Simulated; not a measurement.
# Br on Mg(0001), hcp start, 2x2 cell: work function, bands and core levels, part 2 of 4

Wanted: core-level shifts and unfolded surface bands for Br on Mg(0001), hcp start, 2x2 cell.

DFT, PBE, plane-wave PAW, default files, scalar-relativistic.

So far, work function, upper face (eV): step 2 (the clean face) 3.76.

## 3. Relaxation

System of this step: Mg16Br. The cell holds 17 atoms: 1 Br and 16 Mg. Cell: a = 6.380 Å, b = 6.380 Å, c = 24.535 Å, α = 90.0°, β = 90.0°, γ = 60.0°. It derives from Mg. How the cell was made: adsorbate; added: Br; site: hcp; coverage 0.25 monolayer; cell: 2x2; on one face. Regions: ad, 1 atom (1 Br); L1, 4 atoms (4 Mg); L2, 4 atoms (4 Mg); L3, 4 atoms (4 Mg); rest, 4 atoms (4 Mg). Vacuum lies along c.

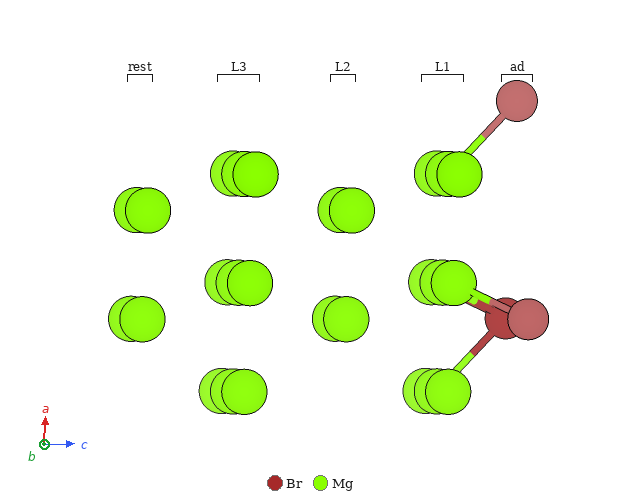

The cell of this step (bromine red, magnesium green). Some periodic images of atoms are drawn too.

The cut or typed positions aren't at rest, and spectra shift with geometry, so the relaxation comes first. 8 atoms are held to stand for the bulk. A dipole correction cancels the field between unlike faces.

Input file input.yaml:

```yaml
crystal:
  lattice:
    - [6.38, 0.0, 0.0]
    - [3.19, 5.5252420761, 0.0]
    - [0.0, 0.0, 24.535]
  atoms:
    - { symbol: Br, position: [0.334708267, 0.333333333, 0.694314245] }
    - { symbol: Mg, position: [0.0, 0.0, 0.622987569] }
    - { symbol: Mg, position: [0.5, 0.0, 0.622987569] }
    - { symbol: Mg, position: [0.0, 0.5, 0.622987569] }
    - { symbol: Mg, position: [0.5, 0.5, 0.622987569] }
    - { symbol: Mg, position: [0.833333333, 0.333333333, 0.517220298] }
    - { symbol: Mg, position: [0.333333333, 0.333333333, 0.517220298] }
    - { symbol: Mg, position: [0.833333333, 0.833333333, 0.517220298] }
    - { symbol: Mg, position: [0.333333333, 0.833333333, 0.517220298] }
    - { symbol: Mg, position: [0.0, 0.0, 0.411453026] }
    - { symbol: Mg, position: [0.5, 0.0, 0.411453026] }
    - { symbol: Mg, position: [0.0, 0.5, 0.411453026] }
    - { symbol: Mg, position: [0.5, 0.5, 0.411453026] }
    - { symbol: Mg, position: [0.833333333, 0.333333333, 0.305685755] }
    - { symbol: Mg, position: [0.333333333, 0.333333333, 0.305685755] }
    - { symbol: Mg, position: [0.833333333, 0.833333333, 0.305685755] }
    - { symbol: Mg, position: [0.333333333, 0.833333333, 0.305685755] }
kpoints:
  mp_grid: { grid: [6, 6, 1] }
scf:
  occupations: { method: fermi_dirac, width: 0.05 }
  n_extra_bands: 14
hamiltonian:
  xc: pbe
  pseudopotentials: { kind: paw }
output:
  forces: true
  write_potential: true
  volumetric_format: []
efield:
  axis: 3
  dipole_correction: true
relax:
  f_tol: 0.03
  max_steps: 45
  constraints: [{ sites: [9, 10, 11, 12, 13, 14, 15, 16] }]
```

Command:

```bash
dft run input.yaml --threads 8 --pin off --max-ram 20480MiB --backend cpu --events-out ev --progress --plain --runs-dir out
```

Numbers of over 12 decimals in the logs are rounded to 6 here.

The program printed:

```text
[...]
Crystal: 17 atoms, lattice volume = 864.884 Å³
Basis set: ecut = 420 eV, 16929 PW (Γ), exchange–correlation on 90×90×360 points (8 copies of the dense FFT grid, shifted against one another)
Bands: 98, of which v1, the nominal top of the filled ones, is band 84 counted from 1 (83 counted from 0)
Symmetry: 1 space group operations
[...]
k-points: 20 of 36 (time reversal used)
[...]
SCF iter   1: F=—  HF=-33563.460703 eV  |F-HF|=—  |Δ(HF+E_count)|=         —  Δρ=1.30e-3  dr2=1.02e-1  ethr=1.77e-3  p=0.014 e·Å  D=2.92e-3 V/Å  ΔV_dip=-0.07 eV  dr2_dipole=2.16e-2  V_vac-E_F(+/−)=3.74/3.81 eV  ⟨swp⟩=14.7  Hψ=10773  notcnv=0  defer=18
[...]
SCF iter   6: F=-33563.452362 eV  HF=-33563.452362 eV  |F-HF|=1.06e-7  |Δ(HF+E_count)|=   6.12e-7  Δρ=4.65e-6  dr2=5.32e-7  ethr=3.13e-9  p=0.018 e·Å  D=3.71e-3 V/Å  ΔV_dip=-0.09 eV  dr2_dipole=5.50e-8  V_vac-E_F(+/−)=3.70/3.79 eV  ⟨swp⟩=10.2  Hψ=13960  notcnv=0
SCF 1 converged in 6 iterations: F = -33563.452362 eV  dr2 = 5.32e-7
[...]
relax step   1: F+E_penalty+E_count = -33563.45236167 eV  Δ(F+E_penalty+E_count) = +0.000e0 eV  max|allowed force component| = 1.562e0 eV/Å  Δτ_max = 0.0000 Å  (6 SCF iters, dr2 threshold 2.25e-5 eV, accepted)
[...]
SCF iter   5: F=-33563.655985 eV  HF=-33563.655984 eV  |F-HF|=6.15e-7  |Δ(HF+E_count)|=   2.30e-5  Δρ=3.04e-5  dr2=1.24e-5  ethr=5.99e-8  p=-0.039 e·Å  D=-8.14e-3 V/Å  ΔV_dip=0.20 eV  dr2_dipole=1.21e-8  V_vac-E_F(+/−)=3.99/3.79 eV  ⟨swp⟩=11.0  Hψ=15759  notcnv=0
SCF 2 converged in 5 iterations: F = -33563.655985 eV  dr2 = 1.24e-5
relax step   2: F+E_penalty+E_count = -33563.65598484 eV  Δ(F+E_penalty+E_count) = -2.036e-1 eV  max|allowed force component| = 3.504e-1 eV/Å  Δτ_max = 0.1477 Å  (5 SCF iters, dr2 threshold 1.00e-4 eV, accepted)
SCF iter   1: F=—  HF=-33563.706842 eV  |F-HF|=—  |Δ(HF+E_count)|=         —  Δρ=1.16e-3  dr2=2.96e-2  ethr=4.13e-4  p=-0.039 e·Å  D=-8.14e-3 V/Å  ΔV_dip=0.20 eV  dr2_dipole=2.57e-3  V_vac-E_F(+/−)=3.99/3.79 eV  ⟨swp⟩=4.9  Hψ=4020  notcnv=0  defer=54
[...]
SCF iter   5: F=-33563.700738 eV  HF=-33563.700738 eV  |F-HF|=1.64e-7  |Δ(HF+E_count)|=   1.52e-6  Δρ=9.69e-6  dr2=1.38e-6  ethr=4.60e-9  p=-0.064 e·Å  D=-1.35e-2 V/Å  ΔV_dip=0.33 eV  dr2_dipole=7.02e-8  V_vac-E_F(+/−)=4.11/3.78 eV  ⟨swp⟩=12.0  Hψ=16872  notcnv=0
SCF 3 converged in 5 iterations: F = -33563.700738 eV  dr2 = 1.38e-6
relax step   3: F+E_penalty+E_count = -33563.70073775 eV  Δ(F+E_penalty+E_count) = -4.475e-2 eV  max|allowed force component| = 8.640e-2 eV/Å  Δτ_max = 0.1338 Å  (5 SCF iters, dr2 threshold 7.67e-6 eV, accepted)
SCF iter   1: F=—  HF=-33563.707401 eV  |F-HF|=—  |Δ(HF+E_count)|=         —  Δρ=5.81e-4  dr2=7.83e-3  ethr=4.52e-5  p=-0.064 e·Å  D=-1.35e-2 V/Å  ΔV_dip=0.33 eV  dr2_dipole=6.12e-4  V_vac-E_F(+/−)=4.11/3.78 eV  ⟨swp⟩=4.0  Hψ=3734  notcnv=0  defer=54
[...]
SCF iter   6: F=-33563.705698 eV  HF=-33563.705698 eV  |F-HF|=2.34e-9  |Δ(HF+E_count)|=   2.44e-7  Δρ=1.84e-6  dr2=5.24e-8  ethr=5.99e-11  p=-0.078 e·Å  D=-1.63e-2 V/Å  ΔV_dip=0.40 eV  dr2_dipole=3.49e-10  V_vac-E_F(+/−)=4.17/3.77 eV  ⟨swp⟩=10.4  Hψ=12209  notcnv=0
SCF 4 converged in 6 iterations: F = -33563.705698 eV  dr2 = 5.24e-8
relax step   4: F+E_penalty+E_count = -33563.70569845 eV  Δ(F+E_penalty+E_count) = -4.961e-3 eV  max|allowed force component| = 1.570e-2 eV/Å  Δτ_max = 0.0617 Å  (6 SCF iters, accepted)
NSCF: frozen V_eff on 20 k-points
[...]
SCF converged after 6 iterations
Free energy (F): -33563.705698 eV
[...]
Internal energy: -33563.642422 eV  (E = F + TS)
E sigma→0 (E₀):  -33563.674060 eV
Entropy (-TS):   -0.063277 eV (-3.722 meV/atom)
Fermi energy:    0.476363 eV
Dipole field:    D = -0.016264 V/Å  (p = -0.077737 e·Å, saw-weighted, corrected)
Work function:   Φ+ = 4.1733 eV   Φ− = 3.7742 eV
[...]
--- Forces (eV/Å), atoms counted from 1 ---
  atom   1  Br    -0.00080693     0.00000896    -0.01569841
  atom   2  Mg    -0.00015782    -0.00001195    -0.00969226
  atom   3  Mg     0.00009938     0.01077232     0.00745829
  atom   4  Mg     0.00954222    -0.00545151     0.00777920
  atom   5  Mg    -0.00909822    -0.00530969     0.00714497
  atom   6  Mg     0.00004304    -0.00267480     0.00336864
  atom   7  Mg     0.00003435    -0.00001222    -0.01105415
  atom   8  Mg     0.00234758     0.00133230     0.00335806
  atom   9  Mg    -0.00230061     0.00135503     0.00344013
  atom  10  Mg     0.00002265     0.00000178     0.07492054
  atom  11  Mg     0.00015982     0.07042158     0.07671059
  atom  12  Mg     0.06102916    -0.03515095     0.07672960
  atom  13  Mg    -0.06093385    -0.03528051     0.07670112
  atom  14  Mg    -0.00007767    -0.01986562    -0.08356742
  atom  15  Mg     0.00007946    -0.00000161    -0.05045622
  atom  16  Mg     0.01720819     0.00998151    -0.08355995
  atom  17  Mg    -0.01719704     0.00988538    -0.08357642
  max |Σ_I F_I| component: 6.31e-6 eV/Å
--- Band table (eV; the first three rows and the last of 20) ---
  k-point 0: bands = [... 80 lower, -0.6556, -0.5715, -0.5714, -0.5421, -0.0112, 0.6618, 0.7614, 0.7615, ... 10 higher]
  k-point 1: bands = [... 80 lower, -0.4424, -0.2915, -0.1321, 0.1153, 0.3882, 0.5936, 0.6585, 1.1885, ... 10 higher]
  k-point 2: bands = [... 80 lower, -0.2812, 0.0312, 0.3022, 0.5955, 0.7689, 1.4503, 1.5382, 1.6054, ... 10 higher]
  k-point 19: bands = [... 80 lower, -0.3753, -0.2015, 0.7650, 0.8302, 1.1752, 1.5787, 2.0868, 2.0932, ... 10 higher]
--- Relaxed structure (4 steps of the walk, 4 accepted, 0 SCFs on fresh bases) ---
  F+E_penalty+E_count = -33563.70569845 eV   max|allowed force component| = 1.570e-2 eV/Å
  atoms:
    - { symbol: Br, position: [0.333554, 0.333328, 0.707304] }
    - { symbol: Mg, position: [8.535883365989695e-5, -1.8288339472935373e-6, 0.619490] }
    - { symbol: Mg, position: [0.506414, -0.012706, 0.626886] }
    - { symbol: Mg, position: [-0.012624, 0.506341, 0.626886] }
    - { symbol: Mg, position: [0.506421, 0.506357, 0.626888] }
    - { symbol: Mg, position: [0.832404, 0.335238, 0.517181] }
    - { symbol: Mg, position: [0.333359, 0.333333, 0.520763] }
    - { symbol: Mg, position: [0.832410, 0.832385, 0.517183] }
    - { symbol: Mg, position: [0.335275, 0.832374, 0.517178] }
    - { symbol: Mg, position: [0.0, 0.0, 0.411453] }
    - { symbol: Mg, position: [0.5, 0.0, 0.411453] }
    - { symbol: Mg, position: [2.7755575615628914e-17, 0.500000, 0.411453] }
    - { symbol: Mg, position: [0.500000, 0.500000, 0.411453] }
    - { symbol: Mg, position: [0.833333, 0.333333, 0.305685755] }
    - { symbol: Mg, position: [0.333333, 0.333333, 0.305685755] }
    - { symbol: Mg, position: [0.833333, 0.833333333, 0.305685755] }
    - { symbol: Mg, position: [0.333333, 0.833333333, 0.305685755] }
```

Elapsed: 58 s, on 8 threads of Arm Neoverse V2, shared host; peak memory 3.5 GiB; 7.7 min of CPU time.

This run has no spin polarisation although its electron count is odd.

The steps of the relaxation:

```tsv
step	energy less that of the first step (eV)	largest force component (eV/Å)
1	0.0000	1.5620
2	-0.2036	0.3504
3	-0.2484	0.0864
4	-0.2533	0.0157
```

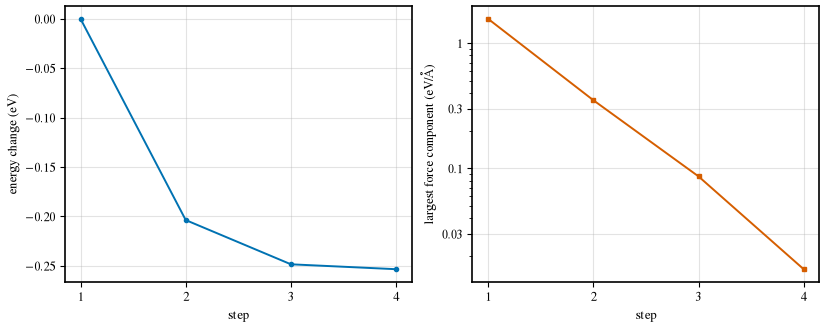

Energy and largest force along the relaxation.

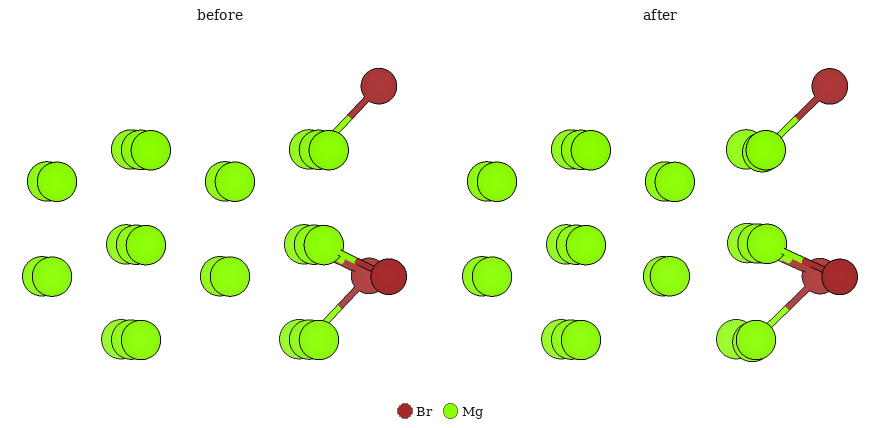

Before and after, at one scale.

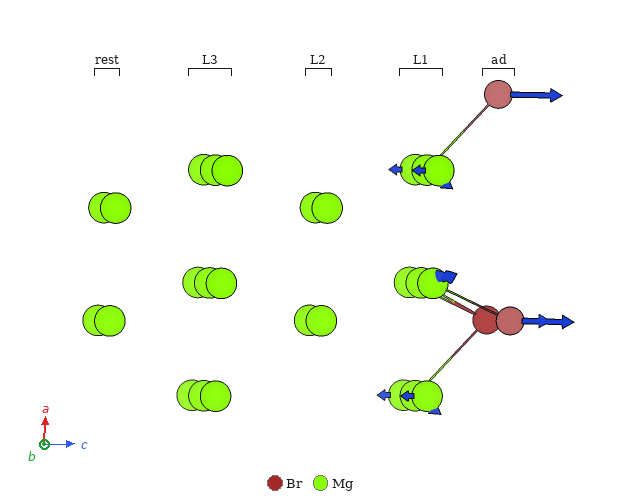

Displacements in the relaxation, exaggerated; the longest in the cell stands for 0.32 Å. Some periodic images of atoms are drawn too.

The atoms that moved most (Å):

```tsv
atom	dx	dy	dz	length
Br1	-0.007	0.000	0.319	0.319
Mg5	0.061	0.035	0.096	0.119
Mg3	0.000	-0.070	0.096	0.119
Mg4	-0.060	0.035	0.096	0.118
Mg7	0.000	0.000	0.087	0.087
Mg2	0.001	0.000	-0.086	0.086
Mg9	0.009	-0.005	-0.001	0.011
Mg6	0.000	0.011	-0.001	0.011
```

This step gave:

| Property | Result |
| --- | --- |
| free energy | -33563.7057 eV |
| energy at zero smearing | -33563.6741 eV |
| smearing term TS | 0.06328 eV |
| Fermi energy | 0.4764 eV |
| symmetry operations | 1 |
| work function, upper face | 4.173 eV |
| work function, lower face | 3.774 eV |

The relaxation ends 15 meV an atom lower, with a largest force component of 0.016 eV/Å on the free atoms. Between step 2 and this run (17 atoms) the value for the work function, upper face moves from 3.76 eV to 4.17 eV (+11 %).

## 4. Layer-resolved bands, DOS and potential

The main run: bands along the zone's path, each state's share in the top and middle regions, the DOS and the planar potential. The cell holds 4 small cells, so the bands are unfolded.

Input file input.yaml:

```yaml
crystal:
  lattice:
    - [6.38, 0.0, 0.0]
    - [3.19, 5.5252420761, 0.0]
    - [0.0, 0.0, 24.535]
  atoms:
    - { symbol: Br, position: [0.3335544412, 0.3333280073, 0.7073042404] }
    - { symbol: Mg, position: [8.53588e-05, -1.8288e-06, 0.6194898885] }
    - { symbol: Mg, position: [0.5064143037, -0.0127056924, 0.6268864744] }
    - { symbol: Mg, position: [-0.0126239842, 0.5063413474, 0.626885665] }
    - { symbol: Mg, position: [0.5064212731, 0.5063570307, 0.6268876968] }
    - { symbol: Mg, position: [0.8324044208, 0.3352379164, 0.5171810462] }
    - { symbol: Mg, position: [0.3333588825, 0.3333331708, 0.5207632844] }
    - { symbol: Mg, position: [0.8324096303, 0.8323849226, 0.5171827903] }
    - { symbol: Mg, position: [0.3352747274, 0.832373649, 0.5171781955] }
    - { symbol: Mg, position: [0.0, 0.0, 0.411453026] }
    - { symbol: Mg, position: [0.5, 0.0, 0.411453026] }
    - { symbol: Mg, position: [0.0, 0.5, 0.411453026] }
    - { symbol: Mg, position: [0.5, 0.5, 0.411453026] }
    - { symbol: Mg, position: [0.833333333, 0.333333333, 0.305685755] }
    - { symbol: Mg, position: [0.333333333, 0.333333333, 0.305685755] }
    - { symbol: Mg, position: [0.833333333, 0.833333333, 0.305685755] }
    - { symbol: Mg, position: [0.333333333, 0.833333333, 0.305685755] }
kpoints:
  mp_grid: { grid: [6, 6, 1] }
scf:
  occupations: { method: fermi_dirac, width: 0.05 }
  n_extra_bands: 24
hamiltonian:
  xc: pbe
  pseudopotentials: { kind: paw }
output:
  forces: true
  write_potential: true
  volumetric_format: []
  dos:
    projected:
      site_lists:
        adsorbate: [0]
        layer_1: [1, 2, 3, 4]
        layer_2: [5, 6, 7, 8]
        layer_3: [9, 10, 11, 12]
        other_layers: [13, 14, 15, 16]
    de: 0.05
    e_range: [-30, 12]
    method: { smearing: { sigma: 0.15, scheme: gaussian } }
  eigenstates:
    kpoints:
      - [0.33333333, -0.33333333, 0.0]
      - [0.25, -0.375, 0.0]
      - [0.16666667, -0.41666667, 0.0]
      - [0.08333333, -0.45833333, 0.0]
      - [0.0, 0.5, 0.0]
      - [-0.08333333, 0.45833333, 0.0]
      # [... 29 more points ...]
      - [0.25, 0.5, 0.0]
      - [0.29166667, -0.41666667, 0.0]
    e_range: [-8.0, 4.0]
    unfold:
      supercell_matrix: [[2, 0, 0], [0, 2, 0], [0, 0, 1]]
      layers:
        axis: 3
        edges: [0.142653, 0.429888, 0.429988, 0.573724, 0.573824, 0.870336]
efield:
  axis: 3
  dipole_correction: true
```

The program printed:

```text
[...]
Crystal: 17 atoms, lattice volume = 864.884 Å³
Basis set: ecut = 420 eV, 16929 PW (Γ), exchange–correlation on 90×90×360 points (8 copies of the dense FFT grid, shifted against one another)
Bands: 108, of which v1, the nominal top of the filled ones, is band 84 counted from 1 (83 counted from 0)
Symmetry: 1 space group operations
[...]
k-points: 20 of 36 (time reversal used)
[...]
SCF iter   1: F=—  HF=-33563.727356 eV  |F-HF|=—  |Δ(HF+E_count)|=         —  Δρ=1.45e-3  dr2=4.08e-1  ethr=1.77e-3  p=-0.092 e·Å  D=-1.93e-2 V/Å  ΔV_dip=0.47 eV  dr2_dipole=1.74e-1  V_vac-E_F(+/−)=4.24/3.77 eV  ⟨swp⟩=12.8  Hψ=11814  notcnv=0  defer=128
[...]
SCF iter   7: F=-33563.705698 eV  HF=-33563.705698 eV  |F-HF|=3.84e-9  |Δ(HF+E_count)|=   1.71e-7  Δρ=8.44e-7  dr2=1.55e-8  ethr=5.99e-11  p=-0.078 e·Å  D=-1.63e-2 V/Å  ΔV_dip=0.40 eV  dr2_dipole=1.18e-9  V_vac-E_F(+/−)=4.17/3.77 eV  ⟨swp⟩=24.4  Hψ=16368  notcnv=0
SCF 1 converged in 7 iterations: F = -33563.705698 eV  dr2 = 1.55e-8
[...]
efield: sawtooth ramp at fractional position 0.9565 (kept from the solve that this one continues, or follows in the run), width 0.1000; the density the first Hamiltonian is built on has a dipole p = -0.078 e·Å; the dipole correction subtracts the counter field D = -1.63e-2 V/Å, which shifts the + side's vacuum level by +0.40 eV against the − side's; the planar-averaged density in the ramp window peaks in size at 8.9e-6 e/Å³
[...]
SCF converged after 7 iterations
Free energy (F): -33563.705698 eV
[...]
Internal energy: -33563.642420 eV  (E = F + TS)
E sigma→0 (E₀):  -33563.674059 eV
Entropy (-TS):   -0.063278 eV (-3.722 meV/atom)
Fermi energy:    0.473749 eV
Dipole field:    D = -0.016272 V/Å  (p = -0.077776 e·Å, saw-weighted, corrected)
Work function:   Φ+ = 4.1735 eV   Φ− = 3.7742 eV
[...]
--- Forces (eV/Å), atoms counted from 1 ---
  atom   1  Br    -0.00079897     0.00000867    -0.01572079
  atom   2  Mg    -0.00015904    -0.00001196    -0.00971786
  atom   3  Mg     0.00010123     0.01074695     0.00747578
  atom   4  Mg     0.00951891    -0.00543703     0.00779545
  atom   5  Mg    -0.00907734    -0.00529874     0.00716386
  atom   6  Mg     0.00004309    -0.00269501     0.00339042
  atom   7  Mg     0.00003450    -0.00001236    -0.01107764
  atom   8  Mg     0.00236497     0.00134243     0.00338005
  atom   9  Mg    -0.00231803     0.00136524     0.00346181
  atom  10  Mg     0.00002253     0.00000190     0.07492237
  atom  11  Mg     0.00015995     0.07043811     0.07670402
  atom  12  Mg     0.06104338    -0.03515922     0.07672306
  atom  13  Mg    -0.06094805    -0.03528890     0.07669443
  atom  14  Mg    -0.00007770    -0.01986844    -0.08357688
  atom  15  Mg     0.00007951    -0.00000164    -0.05045707
  atom  16  Mg     0.01721061     0.00998295    -0.08356948
  atom  17  Mg    -0.01719945     0.00988679    -0.08358587
  max |Σ_I F_I| component: 5.66e-6 eV/Å
--- Band table (eV; the first three rows and the last of 20) ---
  k-point 0: bands = [... 80 lower, -0.6583, -0.5741, -0.5741, -0.5447, -0.0138, 0.6592, 0.7588, 0.7589, ... 20 higher]
  k-point 1: bands = [... 80 lower, -0.4450, -0.2941, -0.1348, 0.1127, 0.3856, 0.5910, 0.6558, 1.1859, ... 20 higher]
  k-point 2: bands = [... 80 lower, -0.2838, 0.0286, 0.2996, 0.5929, 0.7663, 1.4477, 1.5356, 1.6028, ... 20 higher]
  k-point 19: bands = [... 80 lower, -0.3779, -0.2041, 0.7624, 0.8276, 1.1726, 1.5761, 2.0841, 2.0906, ... 20 higher]
```

Run time: 82 s. Hardware: 8 threads; peak memory 5.1 GiB; 11 min of CPU time.

Numbers from this step:

| Property | Result |
| --- | --- |
| Fermi energy | 0.4737 eV |
| share of occupied states in no projected shell | 0.2115 of the occupied states in the window |
| DOS at the Fermi level | 8.24 states/eV/cell |

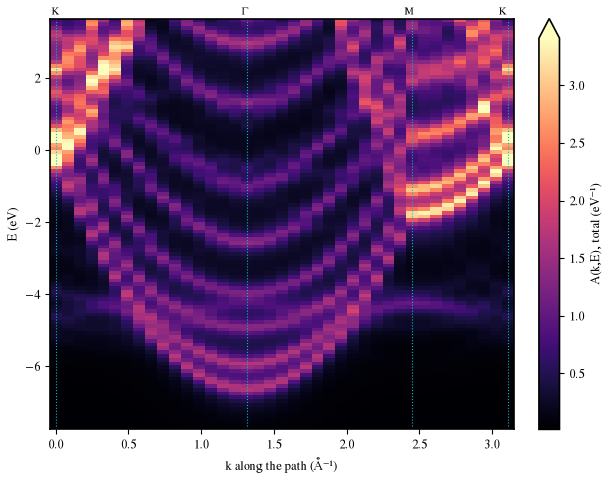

A(k,E), total over k along the path and E. Zero: Fermi level.

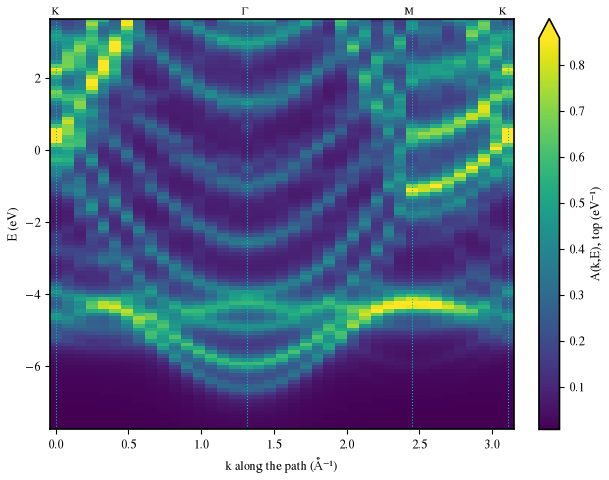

A(k,E), top over k along the path and E. Zero: Fermi level.

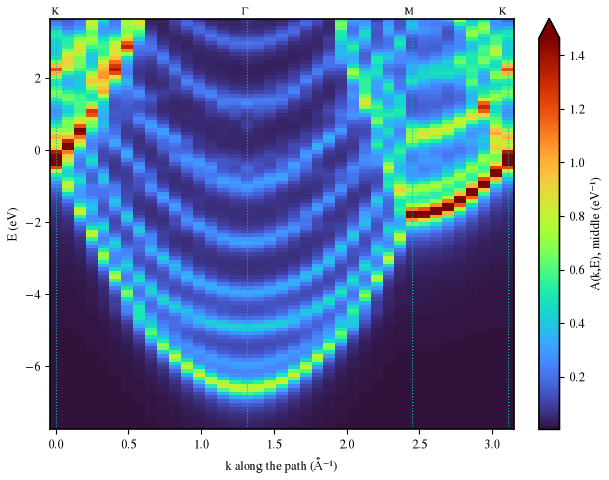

A(k,E), middle over k along the path and E. Zero: Fermi level.

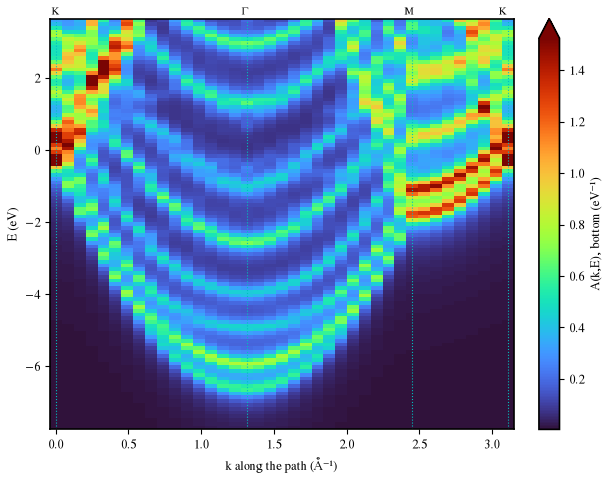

A(k,E), bottom over k along the path and E. Zero: Fermi level.

(Continued in part 3 of 4.)

[Logs are printed without paths, hosts, clocks, repeated set-up lines and the standing remarks that a program may print on its own settings, such as how far it seeks lower states.]

[Hosts, paths, dates, database ids (printed as entryN), source tags and the programs' standing remarks are cut or masked in the printed files.]

[Maps of the electrostatic potential energy from the program leave out the sawtooth potential of an applied field or a dipole correction, so their vacuum need not be flat; work functions include it.]
